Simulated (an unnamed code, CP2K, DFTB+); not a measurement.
## Running twisted fluorographene monolayer on bilayer, 38.21° (84 atoms) with CP2K

Aim: run twisted fluorographene monolayer on bilayer, 38.21° (84 atoms) in CP2K and see how near its forces come to a plane-wave reference.

Method: the method is named at each step, in CP2K 2026.2.

### Step 1. Set-up

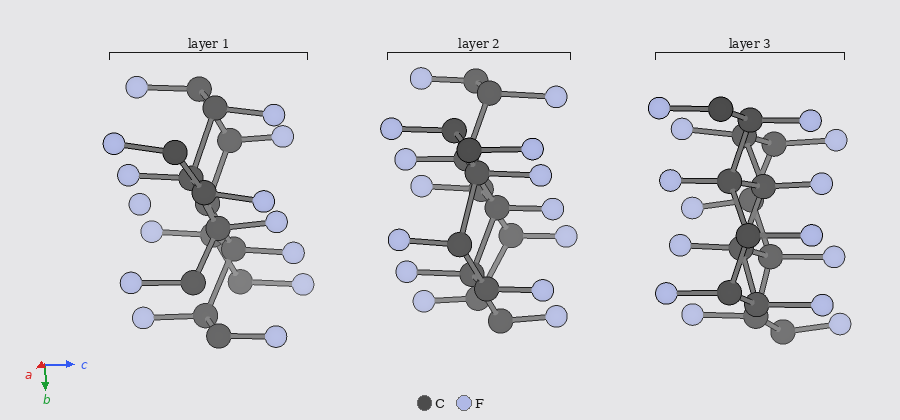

Start, viewed from the side, with the c axis across the page; carbon dark grey, fluorine light blue.

The cell holds 84 atoms: 42 C and 42 F. Its edges and angles: a = 6.879 Å, b = 6.879 Å, c = 31.440 Å, α = 90.0°, β = 90.0°, γ = 120.0°. It derives from CF (fluorographene). Fluorographene (a = 2.6 Å) under fluorographene (a = 2.6 Å), monolayer on bilayer, commensurate cell of 7 unit cells a layer, twist 38.21 deg; facing planes 2.85, 2.87 Å apart; 16 Å of vacuum; layers as built, displaced by a Gaussian of 0.01 Å. Then every atom was moved at random, 0.05 Å r.m.s. a Cartesian component. Regions: layer 1, 28 atoms (14 C and 14 F); layer 2, 28 atoms (14 C and 14 F); layer 3, 28 atoms (14 C and 14 F). Vacuum lies along c.

The yardstick, on the same geometry:

* method: Kohn-Sham DFT, PBE, PAW, plane waves (unnamed code); cutoff 420 eV, Γ point, fermi-dirac smearing of 0.05 eV; PAW set soft_2
* r.m.s. force component: 2.413 eV/Å
* longest force: 11.16 eV/Å
* gap (highest filled to lowest empty level): 2.002 eV
* SCF cycles: 9
* time: 9.4 s on 4 threads of Intel Xeon Platinum 8488C (Sapphire Rapids), shared host
* CPU time: 35 s

### Step 2. PBE, DZVP-MOLOPT-SR, 600/50 Ry, OT DIIS

Method: Kohn-Sham DFT, PBE, GTH-PBE pseudopotentials, Gaussian and plane waves, DZVP-MOLOPT-SR-GTH, orbital transformation.

Input file input.inp:

```
&GLOBAL
  PROJECT cell
  RUN_TYPE ENERGY_FORCE
  PRINT_LEVEL LOW
&END GLOBAL
&FORCE_EVAL
  METHOD QS
  &DFT
    BASIS_SET_FILE_NAME BASIS_MOLOPT
    POTENTIAL_FILE_NAME GTH_POTENTIALS
    &MGRID
      CUTOFF 600
      REL_CUTOFF 50
      NGRIDS 5
    &END MGRID
    &QS
      EPS_DEFAULT 1.0E-12
    &END QS
    &SCF
      SCF_GUESS ATOMIC
      EPS_SCF 1.0E-06
      MAX_SCF 30
      &OT
        MINIMIZER DIIS
        PRECONDITIONER FULL_ALL
        ENERGY_GAP 0.001
      &END OT
      &OUTER_SCF
        EPS_SCF 1.0E-06
        MAX_SCF 8
      &END OUTER_SCF
      &PRINT
        &RESTART OFF
        &END RESTART
      &END PRINT
    &END SCF
    &XC
      &XC_FUNCTIONAL PBE
      &END XC_FUNCTIONAL
    &END XC
    &PRINT
      &MULLIKEN ON
      &END MULLIKEN
      &HIRSHFELD ON
        SHAPE_FUNCTION DENSITY
      &END HIRSHFELD
      &MO_CUBES
        NHOMO 1
        NLUMO 4
        WRITE_CUBE F
      &END MO_CUBES
    &END PRINT
  &END DFT
  &SUBSYS
    &CELL
      A 6.87900 0.00000 0.00000
      B -3.43950 5.95739 0.00000
      C 0.00000 0.00000 31.44000
    &END CELL
    &COORD
      SCALED
      C 0.20049 0.24197 0.31696
      C 0.22806 0.03870 0.29853
      F 0.18425 0.22565 0.35455
      F 0.23529 0.03270 0.25423
      C 0.32237 0.65656 0.31751
      C 0.37637 0.47300 0.30265
      F 0.32648 0.66906 0.36016
      F 0.38844 0.47800 0.25463
      C 0.47010 0.08965 0.31559
      C 0.51710 0.90076 0.29934
      F 0.48795 0.11349 0.35773
      F 0.52108 0.91160 0.25487
      C 0.63479 0.54679 0.31601
      C 0.67908 0.34688 0.30050
      F 0.61825 0.52088 0.35767
      F 0.66897 0.33818 0.25566
      C 0.76104 0.95710 0.31445
      C 0.81036 0.74434 0.30028
      F 0.76416 0.95727 0.35534
      F 0.80283 0.74824 0.25565
      C 0.90003 0.38227 0.31523
      C 0.97960 0.21812 0.29863
      F 0.92629 0.41214 0.35803
      F 0.95303 0.18851 0.25474
      C 0.03865 0.81105 0.31281
      C 0.09935 0.62305 0.29718
      F 0.05314 0.81797 0.35785
      F 0.09485 0.61252 0.25366
      C 0.38473 0.47886 0.50950
      C 0.42956 0.28354 0.49109
      F 0.38479 0.48203 0.54917
      F 0.41874 0.28934 0.44755
      C 0.52876 0.90976 0.51009
      C 0.58735 0.72229 0.49363
      F 0.51542 0.89092 0.54982
      F 0.55681 0.71739 0.44636
      C 0.66378 0.31729 0.50476
      C 0.71702 0.14697 0.49193
      F 0.67607 0.32345 0.55029
      F 0.71821 0.14143 0.44722
      C 0.81030 0.75834 0.50956
      C 0.86029 0.58066 0.49379
      F 0.81253 0.76180 0.54957
      F 0.85072 0.56540 0.45055
      C 0.95260 0.20125 0.50801
      C 0.01404 0.01694 0.49061
      F 0.93267 0.19612 0.55282
      F 0.00882 0.00941 0.45152
      C 0.08836 0.61551 0.50994
      C 0.14156 0.42990 0.49236
      F 0.09270 0.61625 0.54931
      F 0.14488 0.41914 0.45012
      C 0.24669 0.04236 0.50608
      C 0.27288 0.84542 0.48800
      F 0.23500 0.05574 0.55324
      F 0.28447 0.85802 0.44960
[... 24 atom lines left out ...]
      C 0.90716 0.53097 0.70174
      C 0.94588 0.75175 0.68637
      F 0.91192 0.52706 0.74713
      F 0.94358 0.75711 0.64124
    &END COORD
    &KIND C
      BASIS_SET DZVP-MOLOPT-SR-GTH-q4
      POTENTIAL GTH-PBE-q4
    &END KIND
    &KIND F
      BASIS_SET DZVP-MOLOPT-SR-GTH-q7
      POTENTIAL GTH-PBE-q7
    &END KIND
  &END SUBSYS
  &PRINT
    &FORCES ON
    &END FORCES
  &END PRINT
&END FORCE_EVAL
```

Started as:

```bash
$ OMP_NUM_THREADS=1 mpirun -np 4 cp2k.psmp -i input.inp > output.txt
```

Numbers of over 12 decimals in the logs are rounded to 6 here.

The program printed:

```text
CP2K| version string:                                       CP2K version 2026.2
 CP2K| Input file name                                                 input.inp
 GLOBAL| Basis set file name                                        BASIS_MOLOPT
 GLOBAL| Potential file name                                      GTH_POTENTIALS
 GLOBAL| Run type                                                   ENERGY_FORCE
 GLOBAL| Total number of message passing processes                             4
 GLOBAL| Number of threads for this process                                    1
 TOTAL NUMBERS AND MAXIMUM NUMBERS
  Total number of            - Atomic kinds:                                   2
                             - Atoms:                                         84
                             - Shell sets:                                    84
                             - Shells:                                       420
                             - Primitive Cartesian functions:                420
                             - Cartesian basis functions:                   1176
                             - Spherical basis functions:                   1092
  Maximum angular momentum of- Orbital basis functions:                        2
                             - Local part of the GTH pseudopotential:          2
                             - Non-local part of the GTH pseudopotential:      0
 SCF PARAMETERS         Density guess:                                    ATOMIC
                        max_scf:                                              30
                        eps_scf:                                        1.00E-06
                        Outer loop SCF in use
                        eps_scf                                         1.00E-06
                        max_scf                                                8
 Extrapolation method: initial_guess
 Number of electrons:                                                        462
[... lines left out ...]
  Step     Update method    Convergence         Total energy    Change
[... lines left out ...]
  Total energy:                                             -1219.228293
[... lines left out ...]
  Step     Update method    Convergence         Total energy    Change
[... lines left out ...]
  Total energy:                                             -1255.493492
  outer SCF iter =    2 RMS gradient =   0.44E-02 energy =      -1255.4934915464
  ----------------------------------- OT ---------------------------------------
  Minimizer      : DIIS                : direct inversion
                                         in the iterative subspace
                                         using   7 DIIS vectors
                                         safer DIIS on
  Preconditioner : FULL_ALL            : diagonalization, state selective
  Precond_solver : DEFAULT
  stepsize       :    0.15000000                  energy_gap     :    0.00100000
  eps_taylor     :   0.10000E-15                  max_taylor     :             4
  ----------------------------------- OT ---------------------------------------
  Step     Update method    Convergence         Total energy    Change
[...]
18 OT DIIS     0.15E+00      -     0.00000192     -1256.1093761823 -2.33E-08
    19 OT DIIS     0.15E+00      -     0.00000096     -1256.1093762062 -2.39E-08
  *** SCF run converged in    19 steps ***
  Electronic density on regular grids:       -461.9999999990        0.0000000010
  Core density on regular grids:              461.9999999998       -0.0000000002
  Total charge density on r-space grids:        0.0000000008
  Total charge density g-space grids:           0.0000000008
  Overlap energy of the core charge distribution:               1.47042e-06
  Self energy of the core charge distribution:              -3261.192507
  Core Hamiltonian energy:                                    937.545724
  Hartree energy:                                            1337.173905
  Exchange-correlation energy:                               -269.636499
  Total energy:                                             -1256.109376
  outer SCF iter =    3 RMS gradient =   0.96E-06 energy =      -1256.1093762062
  outer SCF loop converged in   3 iterations or   79 steps
 !-----------------------------------------------------------------------------!
                     Mulliken Population Analysis
 #  Atom  Element  Kind  Atomic population                           Net charge
       1     C        1          3.938867                              0.061133
       2     C        1          3.927539                              0.072461
       3     F        2          6.966417                              0.033583
[...]
83     F        2          7.104326                             -0.104326
      84     F        2          7.111609                             -0.111609
 # Total charge                            462.000000                  0.000000
 !-----------------------------------------------------------------------------!
 !-----------------------------------------------------------------------------!
                           Hirshfeld Charges
  #Atom  Element  Kind  Ref Charge     Population                    Net charge
      1       C      1       4.000          3.937                         0.063
      2       C      1       4.000          3.939                         0.061
      3       F      2       7.000          7.004                        -0.004
[...]
83       F      2       7.000          7.074                        -0.074
     84       F      2       7.000          7.084                        -0.084
  Total Charge                                                            0.000
 !-----------------------------------------------------------------------------!
  Eigenvalues of the occupied subspace spin            1
      -1.08052142     -1.06544427     -1.04952721     -1.04599616
      -1.03584168     -1.02820672     -1.02604893     -1.02061294
      -1.00834042     -1.00720601     -1.00358688     -0.99490643
[...]
-0.09988972     -0.07473917     -0.05088760     -0.04862592
      -0.04517485     -0.03234920     -0.02980578
 Fermi Energy [eV] :   -0.811056
  Using OT eigensolver for additional unoccupied orbitals spin            1
  Lowest Eigenvalues of the unoccupied subspace spin            1
 OT| Eigensolver reached convergence in 233 iterations
       0.04705261      0.06375822      0.07138613      0.13456456
 HOMO - LUMO gap [eV] :    2.091423
 ENERGY| Total FORCE_EVAL ( QS ) energy [hartree]          -1256.109376
 FORCES| Atomic forces [hartree/bohr]
 FORCES|   Atom     x               y               z               |f|
 FORCES|      1 -8.62771670E-03 -6.39783365E-03 -2.25514370E-01   2.25770018E-01
 FORCES|      2  1.23905930E-02  3.40098503E-02 -1.86168981E-02   4.07036313E-02
 FORCES|      3 -4.66721103E-03 -1.15656582E-02  2.33398732E-01   2.33731717E-01
[...]
FORCES|     83 -5.53592742E-03 -5.13321501E-04 -3.14343030E-02   3.19221772E-02
 FORCES|     84  1.35880920E-03 -7.33636654E-03  1.95796368E-02   2.09530621E-02
 FORCES| Sum     3.48308559E-04 -2.87868680E-03  2.03742761E-02
 FORCES| Total atomic force                                       2.05795841E-02
```

Hardware: 4 MPI ranks of Intel Xeon Platinum 8488C (Sapphire Rapids), shared host.

Banners, paths, timers and routine set-up lines are dropped from the logs unmarked, and long logs keep their key lines alone; longer cuts are marked.

Against the reference:

```yaml
r_m_s_force_component: 2.571 eV/Å
r_m_s_difference_of_force_components: 254.2 meV/Å
longest_difference_of_force_vectors: 869.4 meV/Å
force_difference_over_r_m_s_force: 10.53 %
slope_of_forces_against_the_reference_s: 1.062
correlation_of_force_components: 0.9968
spacing_of_highest_filled_and_lowest_empty_level: 2.091 eV
gap_difference: 0.0896 eV
```

Length of the force difference by element (eV/Å):

```csv
element,atoms,mean,most
C,42,0.32,0.87
F,42,0.45,0.86
```

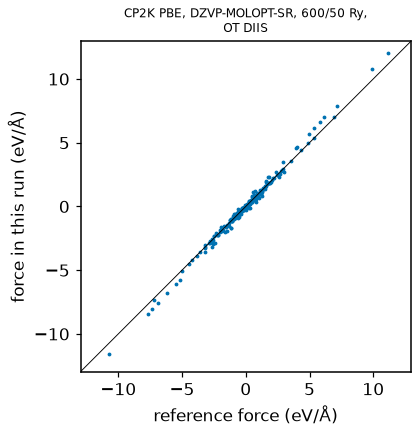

Force components against those of the reference; the line marks equality.

A closer look about C14, picked at random: 9 atoms, nearest first, numbered in the order of the input, with positions taken from that point.

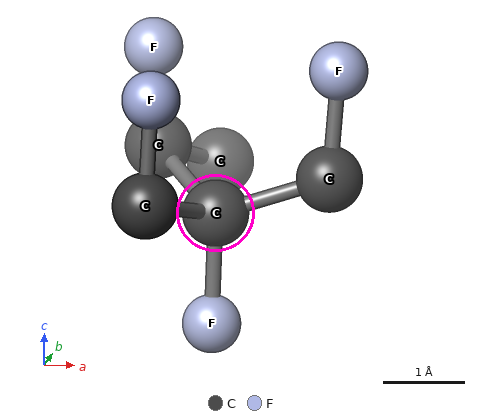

The atoms of the table, within 2.4 Å (arrows a, b, c point along x, y, z); some may hide others; the central atom is ringed.

```csv
atom,x,y,z,distance (Å),bonds,Hirshfeld charge (e),Fx,Fy,Fz (eV/Å)
C14,0.00,0.00,0.00,0.00,4,0.06,-2.69,-2.87,-2.31
F16,-0.04,-0.05,-1.41,1.41,1,-0.07,0.49,0.16,1.01
C21,1.40,0.21,0.46,1.49,4,0.05,2.88,2.49,-1.56
C13,-0.99,1.19,0.49,1.63,4,0.06,-2.03,-7.31,-0.86
C9,-0.55,-1.53,0.47,1.70,4,0.06,0.34,1.25,-1.98
F15,-1.02,1.04,1.80,2.31,1,-0.05,0.23,0.86,3.51
F11,-0.51,-1.39,1.80,2.33,1,-0.06,-0.12,-0.87,2.34
F23,1.48,0.39,1.81,2.37,1,-0.06,-0.25,-1.13,1.19
C18,-0.46,2.37,-0.01,2.41,4,0.04,-2.63,7.01,-3.05
```

Forces lie 11 % from the reference's; the SCF took 79 steps.

The forces add up to 1.1 eV/Å instead of zero, usually a sign of too coarse a grid.

### Step 3. PBE, DZVP-MOLOPT-SR, 600/30 Ry, OT DIIS

Method: Kohn-Sham DFT, PBE, GTH-PBE pseudopotentials, Gaussian and plane waves, DZVP-MOLOPT-SR-GTH, orbital transformation.

Edit input.inp of step 2 so:

```diff
@@ -12,3 +12,3 @@
       CUTOFF 600
-      REL_CUTOFF 50
+      REL_CUTOFF 30
       NGRIDS 5
```

The program printed:

```text
CP2K| version string:                                       CP2K version 2026.2
 CP2K| Input file name                                                 input.inp
 GLOBAL| Basis set file name                                        BASIS_MOLOPT
 GLOBAL| Potential file name                                      GTH_POTENTIALS
 GLOBAL| Run type                                                   ENERGY_FORCE
 GLOBAL| Total number of message passing processes                             4
 GLOBAL| Number of threads for this process                                    1
[... lines left out ...]
  Step     Update method    Convergence         Total energy    Change
[... lines left out ...]
  Total energy:                                             -1250.363935
[... lines left out ...]
  Step     Update method    Convergence         Total energy    Change
[... lines left out ...]
  Total energy:                                             -1256.102910
[... lines left out ...]
  Step     Update method    Convergence         Total energy    Change
[... lines left out ...]
  *** SCF run converged in     9 steps ***
[... lines left out ...]
  Total energy:                                             -1256.109884
[... lines left out ...]
  outer SCF loop converged in   5 iterations or  129 steps
[... lines left out ...]
  Eigenvalues of the occupied subspace spin            1
      -1.08052992     -1.06543233     -1.04951463     -1.04598963
      -1.03582695     -1.02819177     -1.02603643     -1.02063508
      -1.00833644     -1.00723036     -1.00359493     -0.99490220
[...]
-0.09989283     -0.07475459     -0.05086808     -0.04862865
      -0.04519138     -0.03232844     -0.02980859
 Fermi Energy [eV] :   -0.811133
  Using OT eigensolver for additional unoccupied orbitals spin            1
  Lowest Eigenvalues of the unoccupied subspace spin            1
 OT| Eigensolver reached convergence in 233 iterations
       0.04704708      0.06375330      0.07137844      0.13456389
 HOMO - LUMO gap [eV] :    2.091349
 ENERGY| Total FORCE_EVAL ( QS ) energy [hartree]          -1256.109884
 FORCES| Atomic forces [hartree/bohr]
 FORCES|   Atom     x               y               z               |f|
 FORCES|      1 -8.62696155E-03 -6.39710663E-03 -2.25512996E-01   2.25768596E-01
 FORCES|      2  1.23840654E-02  3.40106701E-02 -1.86736557E-02   4.07283215E-02
 FORCES|      3 -4.67241034E-03 -1.15613301E-02  2.33401549E-01   2.33734419E-01
[...]
FORCES|     83 -5.52970800E-03 -5.05653693E-04 -3.13799922E-02   3.18674955E-02
 FORCES|     84  1.36484206E-03 -7.34811503E-03  1.94673092E-02   2.08526669E-02
 FORCES| Sum     3.27893565E-04 -2.91485381E-03  1.97338709E-02
 FORCES| Total atomic force                                       1.99506778E-02
```

Numbers from this run, and their distance from the reference:

* r.m.s. force component: 2.571 eV/Å
* r.m.s. difference of force components: 254.3 meV/Å
* longest difference of force vectors: 869.3 meV/Å
* force difference over r.m.s. force: 10.54 %
* slope of forces against the reference's: 1.062
* correlation of force components: 0.9968
* gap (highest filled to lowest empty level): 2.091 eV
* gap difference: 0.0895 eV
* energy less the same-level run's: -0.1645 meV/atom
* r.m.s. force difference from the same-level run: 1.821 meV/Å

This is a coarse setting, run to see what it loses.

Against the first run (11 %), the force difference from the reference is 11 % (129 SCF steps against 79): the change moves forces by 1.8 meV/Å r.m.s., so most of the difference comes from elsewhere.

The forces add up to 1.0 eV/Å instead of zero, usually a sign of too coarse a grid.

(Part 1 of 2 ends here.)

[Also dropped from logs without a mark: logging warnings of Python, and SIESTA's first energy breakdown and zero terms.]

[Logs are printed without paths, hosts, clocks, repeated set-up lines and the standing remarks that a program may print on its own settings, such as how far it seeks lower states.]

[Hosts, paths, dates, database ids (printed as entryN), source tags and the programs' standing remarks are cut or masked in the printed files.]
